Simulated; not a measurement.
# WHS2: single-point calculation

WHS2 (slab, 4 atoms in the cell), computed with DFT, PBE, dispersion d3bj, plane waves, PAW, PAW set soft_1, spin-polarised.

Figures and captions count atoms from 1; the log counts them from 0 in places.

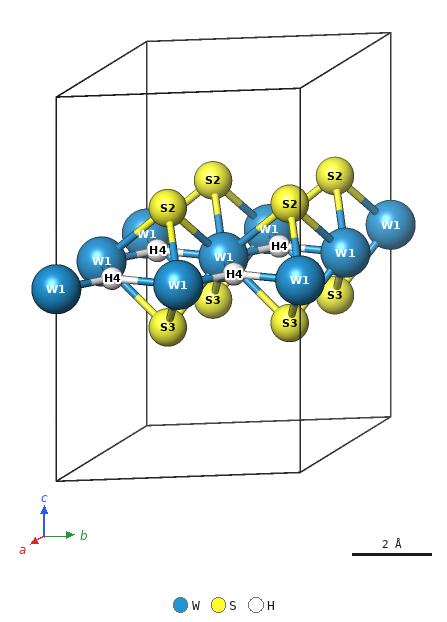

**Figure 1.** The input geometry (ball-and-stick view of the 2 × 2 repeat of the cell, with the vacuum cut short, seen slightly off an axis; atoms are numbered from 1 in the order of the input).

Input
```yaml
crystal:
  lattice:
    - [3.1595945778, 0.0, 0.0]
    - [-1.5797972889, 2.7362891701, 0.0]
    - [0.0, 0.0, 18.6518812979]
  atoms:
    - { symbol: W, position: [0.0, 0.0, 0.2989478948] }
    - { symbol: S, position: [0.3333333333, 0.6666666667, 0.3834402109] }
    - { symbol: S, position: [0.3333333333, 0.6666666667, 0.2144555788] }
    - { symbol: H, position: [0.6666666667, 1.3333333333, 0.2993241151], spin: 1.0 }
kpoints:
  mp_grid: { grid: [3, 3, 1], shift: [0.5, 0.5, 0.0] }
hamiltonian:
  xc: pbe
  pseudopotentials: { kind: paw, paw: { folder: soft_1 } }
  dispersion: d3bj
scf:
  occupations: { method: gaussian, width: 0.05 }
  lower_state_search: standard
output:
  forces: true
  eigenvalues: true
magnetization:
  spin_polarized: true
efield:
  axis: 3
  dipole_correction: true
  ramp_width: 0.04
```

Run on 1 thread of Arm Neoverse V1, 24 GiB of memory available, shared host.

Command:
```bash
dft run input.yaml --threads 1 --pin off --max-ram 3072MiB --backend cpu --events-out ev --progress --plain --runs-dir out
```

Output
```
Warning: crystal.symmetry: narrowed to the stabiliser of the k-point mesh — unitary ops 6 → 2; excluded 4 operations that carry a point of the 3×3×1 mesh (shift [0.5, 0.5, 0]) off the mesh (the run samples exactly the mesh kpoints.mp_grid names, as under crystal.symmetry.detect: false, and its converged state has the mesh's symmetry, not the crystal's; ε∞, the Born charges and the force constants of a linear response (`dielectric:` by the response, `phonons.method: dfpt`) are averaged over those of the crystal's operations that the state keeps within a tolerance, where `mesh_tensors`, `unaveraged_element` or `gamma_mean_max_change_ev_ang2` stands beside them; a row that `dielectric.field_direction` solves alone is averaged likewise, with nothing beside; a Γ-centred mesh of equal divisions is mapped onto itself by every operation and keeps the whole group, as does a half-shifted one under kpoints.further_shifts: images)
Engine: dft, aarch64-unknown-linux-gnu
Pseudopotentials: kind: paw
Pseudopotential: W, paw, valence charge 14, recommended cutoff 420 eV (normal), [file]
Pseudopotential: S, paw, valence charge 6, recommended cutoff 420 eV (normal), [file]
Pseudopotential: H, paw, valence charge 1, recommended cutoff 420 eV (normal), [file]
Functional definition: PBE
  parameter kappa = 0.804
  parameter beta = 0.06672455060314922
  exchange = pbe_x(kappa = kappa, mu = beta*pi^2/3)
  correlation = pbe_c(beta = beta)
Crystal: 4 atoms, lattice volume = 161.256 Å³
Basis set: ecut = 420 eV, 3135 PW (Γ), exchange–correlation on 48×48×250 points (8 copies of the dense FFT grid, shifted against one another)
Bands: 18, of which v1, the nominal top of the filled ones, is band 14 counted from 1 (13 counted from 0)
Symmetry: 2 space group operations
k-points: 4 of 9 (time reversal used)
Non-local potential: W, projectors of the file, l = 0: 3, l = 1: 2, l = 2: 2, l = 3: 1
Non-local potential: S, projectors of the file, l = 0: 2, l = 1: 2, l = 2: 1
Non-local potential: H, projectors of the file, l = 0: 2, l = 1: 1
PAW form: soft (Blöchl's): semilocal exchange-correlation on the pseudo side does not see the compensation charge
PAW one-centre angular grid: W, 590 points (default); XC on 64 Gauss nodes
PAW one-centre angular grid: S, 110 points (default); XC on 64 Gauss nodes
PAW one-centre angular grid: H, 110 points (default); XC on 64 Gauss nodes
Initial density: superposition of atomic densities (neutral atoms: chi_scale 0, normalization atom)
Starting moments: Σ|m| = 1 μB on 1 of 4 sites
Initial wavefunctions: pseudopotential atomic-orbital guess
Functional: x = pbe(κ = 0.804, μ = 0.2195149727645171), c = pbe(β = 0.06672455060314922)
SCF iter   1: F=—  HF=-12206.975355 eV  |F-HF|=—  |Δ(HF+E_count)|=         —  Δρ=2.38e-2 (↑1.37e-2 ↓2.38e-2)  dr2=1.47e0  dr2_m=2.13e-1  M=0.556 μB ∫|m|=0.561 μB  β_m=0.30  ethr=3.10e-3  p=0.000 e·Å  D=1.58e-6 V/Å  ΔV_dip=-0.00 eV  dr2_dipole=1.70e-8  V_vac-E_F(+/−)=5.18/5.18 eV  ⟨swp⟩=12.6  Hψ=1290  notcnv=0
efield: sawtooth ramp at fractional position 0.7789 (placed from the atoms, in the widest stretch of the axis that holds none; the zero of the levels goes with the place), width 0.0400; the density the first Hamiltonian is built on has a dipole p = 0.000 e·Å; the dipole correction subtracts the counter field D = 1.58e-6 V/Å, which shifts the + side's vacuum level by -0.00 eV against the − side's; the planar-averaged density in the ramp window peaks in size at 2.3e-6 e/Å³
preconditioner: auto → none  [insulator: Δε(μ)=0.207 eV  Ē_g=9.451 eV  σ=0.050 eV  W_gap=0.50  n_scr=12 (ndim 8)  ℏωp=12.7 eV  f_vac=0.632  D(μ)=2.55/eV (n_scr^D=10)  ε∞_Penn≈2.8]
SCF iter   2: F=—  HF=-12207.013685 eV  |F-HF|=—  |Δ(HF+E_count)|=   3.83e-2  Δρ=1.72e-2 (↑9.39e-3 ↓1.72e-2)  dr2=3.48e-1  dr2_m=1.66e-1  M=0.555 μB ∫|m|=0.558 μB  β_m=0.30  ethr=3.10e-3  p=-0.000 e·Å  D=-5.71e-5 V/Å  ΔV_dip=0.00 eV  dr2_dipole=3.07e-6  V_vac-E_F(+/−)=4.51/4.51 eV  ⟨swp⟩=2.6  Hψ=307  notcnv=0  defer=3  κ⁻¹=1.0e0(r=1)
SCF iter   3: F=—  HF=-12207.103766 eV  |F-HF|=—  |Δ(HF+E_count)|=   9.01e-2  Δρ=1.05e-2 (↑8.18e-3 ↓1.05e-2)  dr2=5.27e-2  dr2_m=1.09e-1  M=0.555 μB ∫|m|=0.558 μB  β_m=0.30  ethr=1.29e-3  p=0.001 e·Å  D=1.23e-3 V/Å  ΔV_dip=-0.02 eV  dr2_dipole=6.72e-5  V_vac-E_F(+/−)=4.06/4.08 eV  ⟨swp⟩=3.6  Hψ=306  notcnv=0  defer=3  κ⁻¹=5.4e-2(r=2)
SCF iter   4: F=—  HF=-12207.171179 eV  |F-HF|=—  |Δ(HF+E_count)|=   6.74e-2  Δρ=7.52e-3 (↑6.42e-3 ↓7.52e-3)  dr2=2.25e-2  dr2_m=6.61e-2  M=0.555 μB ∫|m|=0.557 μB  β_m=0.30  ethr=1.95e-4  p=-0.004 e·Å  D=-3.97e-3 V/Å  ΔV_dip=0.07 eV  dr2_dipole=1.16e-3  V_vac-E_F(+/−)=4.23/4.16 eV  ⟨swp⟩=2.8  Hψ=252  notcnv=0  defer=3  κ⁻¹=4.9e-2(r=3)
SCF iter   5: F=—  HF=-12207.209979 eV  |F-HF|=—  |Δ(HF+E_count)|=   3.88e-2  Δρ=5.38e-3 (↑5.11e-3 ↓5.38e-3)  dr2=1.42e-2  dr2_m=3.96e-2  M=0.556 μB ∫|m|=0.558 μB  β_m=0.30  ethr=8.34e-5  p=0.007 e·Å  D=7.97e-3 V/Å  ΔV_dip=-0.15 eV  dr2_dipole=3.93e-3  V_vac-E_F(+/−)=4.07/4.22 eV  ⟨swp⟩=2.5  Hψ=262  notcnv=0  defer=3  κ⁻¹=2.4e-2(r=4)
SCF iter   6: F=—  HF=-12207.231077 eV  |F-HF|=—  |Δ(HF+E_count)|=   2.11e-2  Δρ=4.08e-3 (↑3.95e-3 ↓4.08e-3)  dr2=1.31e-3  dr2_m=2.34e-2  M=0.556 μB ∫|m|=0.558 μB  β_m=0.30  ethr=5.25e-5  p=-0.001 e·Å  D=-1.28e-3 V/Å  ΔV_dip=0.02 eV  dr2_dipole=1.50e-4  V_vac-E_F(+/−)=4.15/4.13 eV  ⟨swp⟩=2.6  Hψ=247  notcnv=0  defer=2  κ⁻¹=1.2e-3(r=5)
SCF iter   7: F=—  HF=-12207.244106 eV  |F-HF|=—  |Δ(HF+E_count)|=   1.30e-2  Δρ=3.16e-3 (↑3.16e-3 ↓2.97e-3)  dr2=1.50e-4  dr2_m=1.38e-2  M=0.556 μB ∫|m|=0.559 μB  β_m=1.20  ethr=4.87e-6  p=0.000 e·Å  D=2.94e-4 V/Å  ΔV_dip=-0.01 eV  dr2_dipole=2.22e-7  V_vac-E_F(+/−)=4.13/4.13 eV  ⟨swp⟩=3.1  Hψ=283  notcnv=0  defer=2
Mixer restart at iter 7: flushing history
spin-set hold released at iteration 7 (site moments contracting): the magnetisation degrees of freedom join the quasi-Newton model from the next iteration; the mixer history was flushed
SCF iter   8: F=—  HF=-12207.260753 eV  |F-HF|=—  |Δ(HF+E_count)|=   1.66e-2  Δρ=3.10e-4 (↑3.10e-4 ↓3.02e-4)  dr2=5.45e-5  dr2_m=1.17e-4  M=0.556 μB ∫|m|=0.560 μB  β_m=1.20  ethr=5.57e-7  p=0.000 e·Å  D=8.24e-5 V/Å  ΔV_dip=-0.00 eV  dr2_dipole=1.25e-6  V_vac-E_F(+/−)=4.14/4.14 eV  ⟨swp⟩=4.5  Hψ=427  notcnv=0  defer=2  κ⁻¹=1.0e0(r=1)
density mixer auto → broyden: gapped, with few screened modes (density of states about μ 1.38 of a free-electron gas's, 12 screened modes)
SCF iter   9: F=—  HF=-12207.261497 eV  |F-HF|=—  |Δ(HF+E_count)|=   7.43e-4  Δρ=9.55e-5 (↑9.02e-5 ↓9.55e-5)  dr2=5.34e-5  dr2_m=2.50e-6  M=0.556 μB ∫|m|=0.561 μB  β_m=1.20  ethr=2.02e-7  p=0.001 e·Å  D=6.19e-4 V/Å  ΔV_dip=-0.01 eV  dr2_dipole=1.06e-5  V_vac-E_F(+/−)=4.14/4.15 eV  ⟨swp⟩=2.9  Hψ=301  notcnv=0  defer=2  κ⁻¹=1.2e-2(r=2)
SCF iter  10: F=—  HF=-12207.261803 eV  |F-HF|=—  |Δ(HF+E_count)|=   3.06e-4  Δρ=7.31e-5 (↑7.06e-5 ↓7.31e-5)  dr2=7.42e-5  dr2_m=5.69e-7  M=0.556 μB ∫|m|=0.562 μB  β_m=1.20  ethr=1.98e-7  p=-0.000 e·Å  D=-3.41e-4 V/Å  ΔV_dip=0.01 eV  dr2_dipole=1.95e-5  V_vac-E_F(+/−)=4.15/4.14 eV  ⟨swp⟩=2.4  Hψ=200  notcnv=0  defer=2  κ⁻¹=3.8e-3(r=3)
SCF iter  11: F=—  HF=-12207.262073 eV  |F-HF|=—  |Δ(HF+E_count)|=   2.70e-4  Δρ=4.38e-5 (↑4.38e-5 ↓4.31e-5)  dr2=5.77e-6  dr2_m=5.60e-8  M=0.556 μB ∫|m|=0.562 μB  β_m=1.20  ethr=1.98e-7  p=0.000 e·Å  D=2.53e-4 V/Å  ΔV_dip=-0.00 eV  dr2_dipole=9.57e-8  V_vac-E_F(+/−)=4.15/4.15 eV  ⟨swp⟩=2.0  Hψ=164  notcnv=0  defer=2  κ⁻¹=2.9e-4(r=4)
SCF iter  12: F=—  HF=-12207.262308 eV  |F-HF|=—  |Δ(HF+E_count)|=   2.35e-4  Δρ=1.86e-5 (↑1.67e-5 ↓1.86e-5)  dr2=1.06e-6  dr2_m=1.60e-8  M=0.556 μB ∫|m|=0.562 μB  β_m=1.20  ethr=2.14e-8  p=0.000 e·Å  D=2.09e-4 V/Å  ΔV_dip=-0.00 eV  dr2_dipole=1.02e-9  V_vac-E_F(+/−)=4.15/4.15 eV  ⟨swp⟩=2.6  Hψ=261  notcnv=0  defer=2  κ⁻¹=1.9e-4(r=5)
SCF iter  13: F=—  HF=-12207.262349 eV  |F-HF|=—  |Δ(HF+E_count)|=   4.02e-5  Δρ=8.43e-6 (↑7.60e-6 ↓8.43e-6)  dr2=1.93e-7  dr2_m=4.90e-9  M=0.556 μB ∫|m|=0.562 μB  β_m=1.20  ethr=3.91e-9  p=0.000 e·Å  D=2.08e-4 V/Å  ΔV_dip=-0.00 eV  dr2_dipole=4.64e-10  V_vac-E_F(+/−)=4.15/4.15 eV  ⟨swp⟩=2.2  Hψ=239  notcnv=0  defer=2  κ⁻¹=2.3e-5(r=6)
SCF iter  14: F=—  HF=-12207.262356 eV  |F-HF|=—  |Δ(HF+E_count)|=   7.01e-6  Δρ=4.03e-6 (↑4.03e-6 ↓3.98e-6)  dr2=4.44e-8  dr2_m=8.18e-10  M=0.556 μB ∫|m|=0.562 μB  β_m=1.20  ethr=3.70e-10  p=0.000 e·Å  D=2.04e-4 V/Å  ΔV_dip=-0.00 eV  dr2_dipole=2.01e-10  V_vac-E_F(+/−)=4.15/4.15 eV  ⟨swp⟩=8.9  Hψ=743  notcnv=0  κ⁻¹=3.3e-6(r=7)
SCF iter  15: F=-12207.262357 eV  HF=-12207.262357 eV  |F-HF|=5.41e-8  |Δ(HF+E_count)|=   1.67e-6  Δρ=1.08e-6 (↑1.08e-6 ↓1.07e-6)  dr2=3.44e-9  dr2_m=1.48e-10  M=0.556 μB ∫|m|=0.562 μB  ethr=1.64e-10  p=0.000 e·Å  D=2.07e-4 V/Å  ΔV_dip=-0.00 eV  dr2_dipole=6.63e-12  V_vac-E_F(+/−)=4.15/4.15 eV  ⟨swp⟩=4.6  Hψ=487  notcnv=0
SCF 1 converged in 15 iterations: F = -12207.262357 eV  dr2 = 3.44e-9
  greatest PAW one-centre occupation: 0.999 electrons in one spin orbital (limit 2), on the W atom at site 0 (counted from 0), in its partial waves of l = 0
```

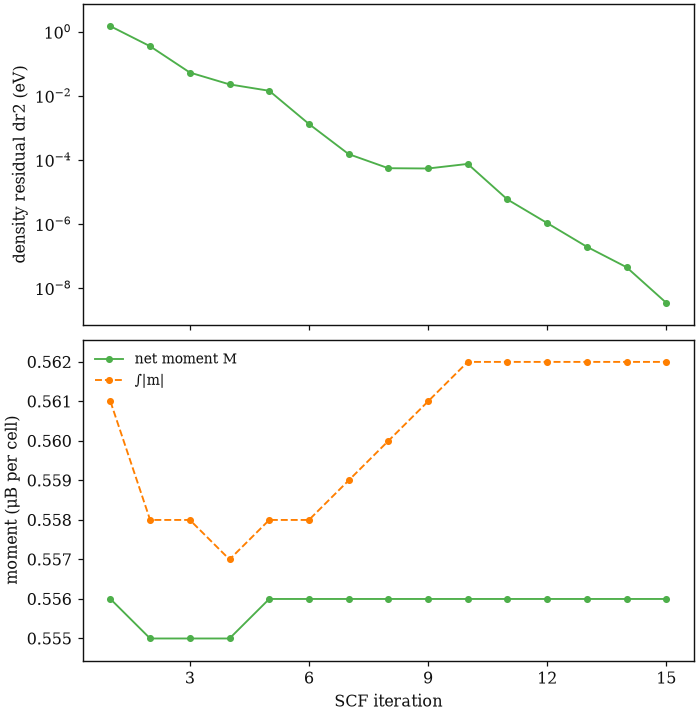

**Figure 2.** Convergence of the self-consistent field: density residual dr2 and magnetic moment against the SCF iteration. The residual falls almost steadily, with no more than small rises. The net moment stays at 0.6 μB per cell.

```
this state was not tested for a lower state beside it, because the mixer in use, unlike msr1, does not test its closes by its own steps (another_mixer; see scf.mixing.algorithm and scf.lower_state_search)
SCF converged after 15 iterations
Magnetization: 0.5556 μB (13.7778 up, 13.2222 down)
Absolute magnetization: 0.5617 μB (∫|ρ↑−ρ↓|, with the PAW one-centre terms)
Spin contamination: 0.0012 ħ² per cell (⟨S²⟩ above its minimum at these occupations)
Per-site moments (μB) at R_I (Å): [(0.16542954759379064, 0.7524850891547538), (0.03928071747161198, 0.992506206253032), (0.03953110704537266, 0.9943961027701674), (0.03078212262160637, 0.7524850891547538)]
Free energy (F): -12207.262357 eV
Harris-Foulkes:  -12207.262357 eV  (|F-HF|=5.41e-8)
Internal energy: -12207.259223 eV  (E = F + TS)
E sigma→0 (E₀):  -12207.260790 eV
Entropy (-TS):   -0.003134 eV (-0.784 meV/atom)
Fermi energy:    1.603952 eV
Dipole field:    D = 0.000203 V/Å  (p = 0.000181 e·Å, saw-weighted, corrected)
Work function:   Φ+ = 4.1468 eV   Φ− = 4.1507 eV
Levels:          The Fermi level and band energies are counted from a zero that moves with the ramp; work functions are not
--- Per-component energies (eV) ---
  E_band       = -493.562698
  E_kinetic    = 657.447781
  E_local      = -15532.055208  (includes V_loc(G=0)·N_el)
  E_nonlocal   = 45.038334
  E_hartree    = 7465.878528
  E_xc         = -457.836970
  E_vxc        = -412.900506  (∫ρ·V_xc dr)
  E_paw        = -9795.983193  (= ΣΔE_a)
  E_vpaw       = -182.848838  (= ΣTr[D̂ρ^β])
  E_aug_tail   = -0.000874  (compensation charges beyond the density's cutoff)
  E_efield     = 0.000000  (sawtooth field / dipole correction)
  E_vefield    = -0.000001  (∫n·V_field dr)
  E_ewald      = 5411.333791
  E_disp       = -1.081413  (pairwise vdW)
  E_smearing   = -0.003134  (= −TS)
  E_closure    = 0.000000  (closes the sum)
  Σ components = -12207.262357   (vs F -12207.262357, Δ=0.00e0)
--- Forces (eV/Å), atoms counted from 1 ---
  atom   1  W      0.70552587    -0.40733555     0.00025995
  atom   2  S     -0.21976946     0.12688396     2.43949475
  atom   3  S     -0.21486479     0.12405224    -2.42614688
  atom   4  H     -0.27089634     0.15640207    -0.01360534
  max |Σ_I F_I| component: 4.71e-6 eV/Å
--- Band table (eV; the first three rows and the last of 8) ---
  k-point 0 ↑: bands = ["-74.4226", "-38.9174", "-38.7621", "-38.6709", "-14.2755", "-13.1192", "-8.2205", "-6.0031", "-4.4881", "-3.9509", "-3.2746", "-2.1758", "-1.7285", "1.1019", "1.9335", "2.4943", "4.1395", "5.1890"]
  k-point 1 ↑: bands = ["-74.4146", "-39.0449", "-38.8274", "-38.6444", "-13.1453", "-12.7867", "-8.5973", "-5.8588", "-5.2006", "-4.3914", "-3.9500", "-2.3594", "-2.2315", "1.3952", "2.2755", "3.2355", "4.3199", "5.1180"]
  k-point 2 ↑: bands = ["-74.4305", "-38.7913", "-38.6971", "-38.6922", "-15.2090", "-13.3929", "-8.4077", "-5.5059", "-3.6507", "-3.3703", "-2.6681", "-1.8069", "-1.6834", "1.6040", "2.0581", "2.2819", "3.0679", "3.2026"]
  k-point 3 ↓: bands = ["-74.2376", "-38.9535", "-38.4967", "-38.3611", "-13.0372", "-12.7579", "-8.8780", "-5.6200", "-5.0785", "-3.8325", "-3.7260", "-2.4331", "-1.5927", "2.0931", "2.3885", "3.4890", "4.2526", "4.4638"]
```

Summary

- outcome: converged
- electrons treated: 27
- free energy: −12207.2624 eV
- Fermi energy: 1.604 eV
- gap on the k-point mesh: none (metallic)
- net moment of the cell: 0.56 μB
- integrated absolute moment: 0.56 μB
- largest force (length of the vector): 2.453 eV/Å
- wall time: 5.2 s
- peak memory: 0.33 GiB

Remarks

Settings chosen away from the usual ones: kpoints.mp_grid.grid set to [3, 3, 1] (from [9, 9, 1]); scf.lower_state_search set to standard; kpoints.mp_grid.shift set to [0.5, 0.5, 0.0]; basis.ecutwfc removed. These settings are looser than, or depart from, a standard set-up, so the numbers are not reference values for this system. Warnings of the run: the state was not tested for a lower one; the k-point mesh lowers the symmetry that the run can use. Spin–orbit coupling is left out, which matters for W.
